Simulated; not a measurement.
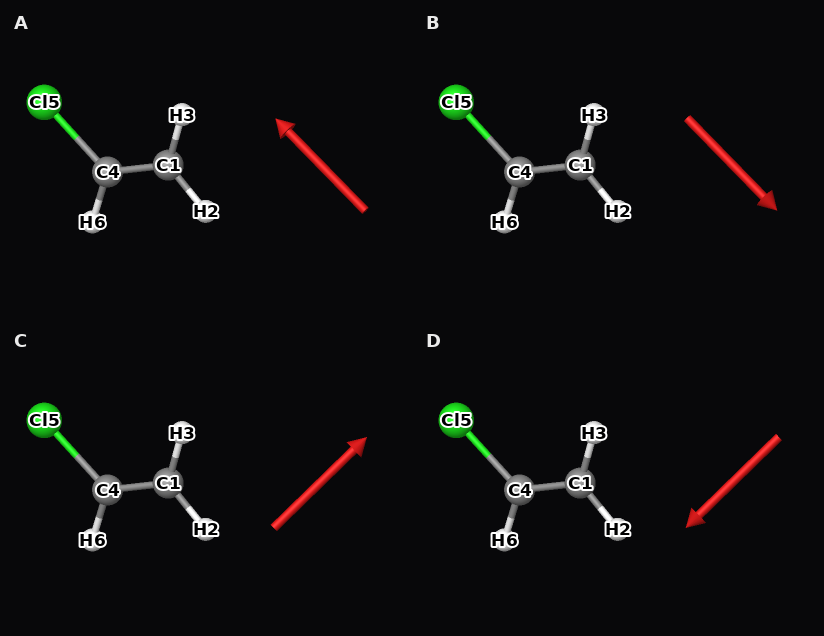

The same molecule four times, each with an arrow. The computed structure is the end point of a PBE0-D4/def2-TZVP optimisation. Properties computed with RKS PBE0-D4/def2-TZVP.

Which arrow points along the dipole moment, from the negative to the positive end?

Answer. B. The dipole moment is 1.39 D; it points from the side of Cl5 to the side of H2 (the outermost atoms at the two ends).

Cost: the PBE0-D4/def2-TZVP vibrational analysis behind this (6 atoms in its input) took 12 s of wall time on 4 threads of Intel Xeon 6975P-C. The host was shared, and the program was a development build.
